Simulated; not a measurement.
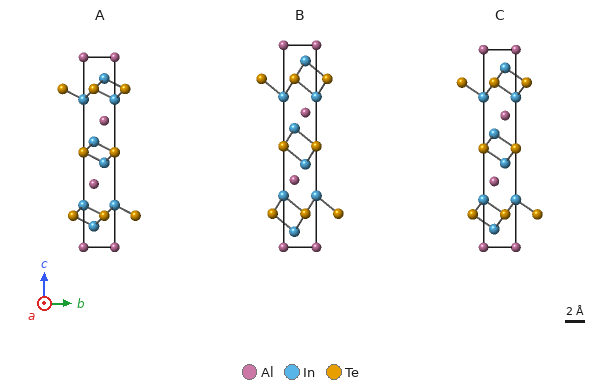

3 geometries from one relaxation of solid AlIn$_{2}$Te (built on the layered alpha-NaFeO2 type) (coarse preliminary run), in shuffled order. The picture is a ball-and-stick view of the conventional cell (3 times the calculation's cell), seen along the a axis. Lengths and directions refer to the drawn axes.

Case: layered alpha-NaFeO2 type (R-3m, No. 166).

All numbers below come from DFT PBE, scalar-relativistic, plane waves, PAW. Set-up: plane-wave cutoff 420 eV; k-point mesh 6 × 6 × 6; occupations gaussian; smearing width 0.1 eV; no spin polarisation; cell and atoms relaxed; force threshold 0.04 eV/Å; at most 70 steps.

**Put them in the order of the run, from the start to the converged end.**

A, C, B. They are steps 0, 2, 8, at +5.473 eV per cell of the calculation, +0.789 eV per cell of the calculation relative to the last. Over 7 accepted moves (8 points after the start) the energy falls by 5.473 eV per cell of the calculation. The largest force component goes from 6.9 to 0.004 eV/Å. The pressure goes from 32.22 to −0.07 GPa. At 1 point the geometry stayed and the basis and grid were re-selected for the new cell (energy shift of 4.6 meV per cell of the calculation at most each time). The largest moves relative to the cell, 0.75 Å, are those of In atoms. Te and Al stay in place. The volume changes by +18.2 %, with a = b 3.958 → 4.173 Å (+5.4 %), c 20.894 → 22.223 Å (+6.4 %). Among the contacts that change: In–Te 2.561 → 3.115 Å. Among the angles between lasting bonds that change: In–Te–In 101.2° → 84.1°, In–Te–In 78.8° → 95.9°, Te–In–Te 101.2° → 84.1°. The space group stays R-3m (No. 166).

Time and hardware: the PBE cell relaxation behind this (4 atoms in its input) took 19 s on one thread of AMD EPYC 9R45 (Zen 5), with a peak memory of 0.48 GiB. Command: `dft run input.yaml --threads 1 --pin off --max-ram 2560MiB --backend cpu --events-out ev --progress --plain --runs-dir out`. The host was shared, so the time is rough. The program was a development build.
